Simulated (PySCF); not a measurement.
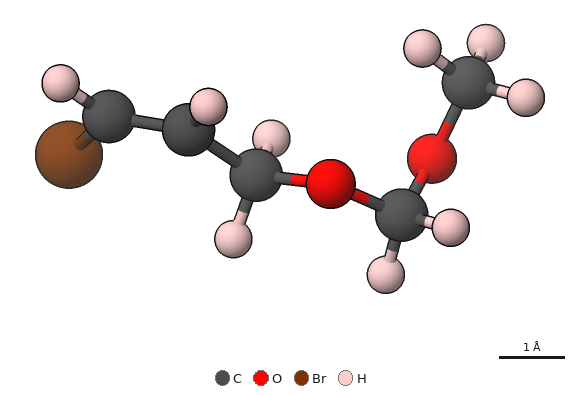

Starting structure of C$_{5}$H$_{9}$BrO$_{2}$. The picture is a ball-and-stick view, seen face on.

The start comes from GFN2-xTB.

Theory: PySCF, PBE0-D3(BJ)/def2-SVP geometry optimisation, gas phase.

```xyz
17

C    -1.8957   -0.1312    2.0123
O    -1.2587   -1.1937    1.3308
C    -1.3618   -1.1077   -0.0548
O    -0.6584   -0.0343   -0.6024
C     0.7450   -0.1505   -0.4609
C     1.3849    1.1268   -0.8928
C     2.6871    1.3272   -0.9806
Br    3.9498   -0.0189   -0.5626
H    -1.6934   -0.2821    3.0698
H    -2.9765   -0.1512    1.8327
H    -1.4992    0.8373    1.6936
H    -2.4050   -0.9582   -0.3719
H    -0.9831   -2.0678   -0.4371
H     1.0023   -0.3683    0.5876
H     1.1132   -0.9930   -1.0699
H     0.7011    1.9239   -1.1443
H     3.1414    2.2537   -1.2872
```

Question: Where does the relaxation end?

Answer: The energy falls by 0.73 kcal/mol in 7 geometry steps. The largest force component goes from 0.7 to 0.013 eV/Å. Br8 moves most after the best rigid fit: 0.21 Å. Largest moves by element: Br 0.21 Å, H 0.17 Å, C 0.06 Å, O 0.04 Å. Near-neighbour distances that change, for instance: C6–H16 1.080 → 1.096 Å, C7–H17 1.076 → 1.091 Å, C1–H10 1.096 → 1.107 Å, C1–O2 1.414 → 1.402 Å.

Final geometry:

```xyz
17

C    -1.8637   -0.1674    2.0285
O    -1.2722   -1.2151    1.3082
C    -1.3830   -1.0813   -0.0663
O    -0.6658   -0.0072   -0.5785
C     0.7268   -0.1547   -0.4594
C     1.3840    1.0923   -0.9456
C     2.6932    1.3300   -0.9757
Br    3.9691    0.0799   -0.3827
H    -1.7074   -0.3689    3.0968
H    -2.9525   -0.1087    1.8344
H    -1.4160    0.8092    1.7765
H    -2.4325   -0.9071   -0.3709
H    -1.0234   -2.0373   -0.4905
H     1.0142   -0.3574    0.5901
H     1.0792   -1.0288   -1.0475
H     0.7115    1.8758   -1.3118
H     3.1315    2.2589   -1.3431
```

The end point in the same view:

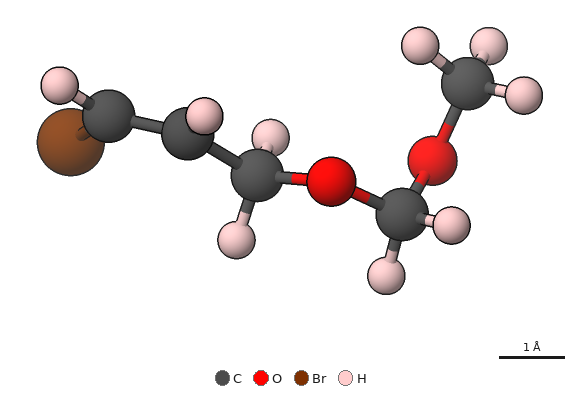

Time and hardware: the PBE0-D3(BJ)/def2-SVP geometry optimisation behind this (17 atoms in its input) needed 3 min on one thread (processor not recorded).
